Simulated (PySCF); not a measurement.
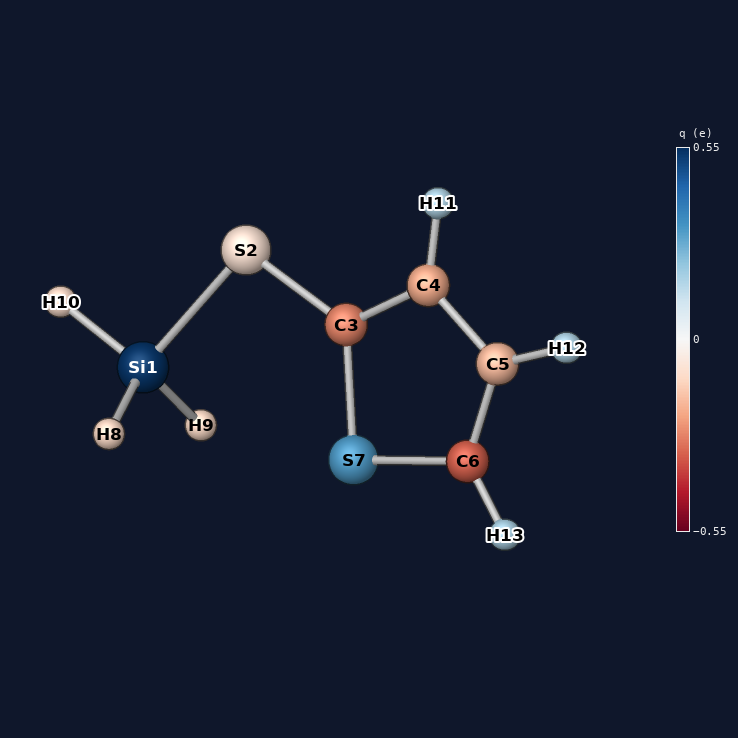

Atoms are coloured by their IAO charges. The geometry was computed by an optimisation with GFN2-xTB. No frequency run is at hand to confirm it as a minimum. Method: PBE0/pcSseg-1, gas phase (PySCF 2.14.0).

List the IAO charges.

| atom | value (e) |
| --- | --- |
| Si1 | 0.54 |
| S2 | −0.08 |
| C3 | −0.27 |
| C4 | −0.20 |
| C5 | −0.17 |
| C6 | −0.33 |
| S7 | 0.31 |
| H8 | −0.11 |
| H9 | −0.11 |
| H10 | −0.09 |
| H11 | 0.17 |
| H12 | 0.17 |
| H13 | 0.18 |

The geometry is semi-empirical. Around Si such bond lengths and angles can be off by a tenth of an ångström or more and by several degrees, and values that hang on the shape move with them.

The PBE0/pcSseg-1 NMR shielding run behind this (13 atoms in its input) took 22 s on one thread (processor not recorded).
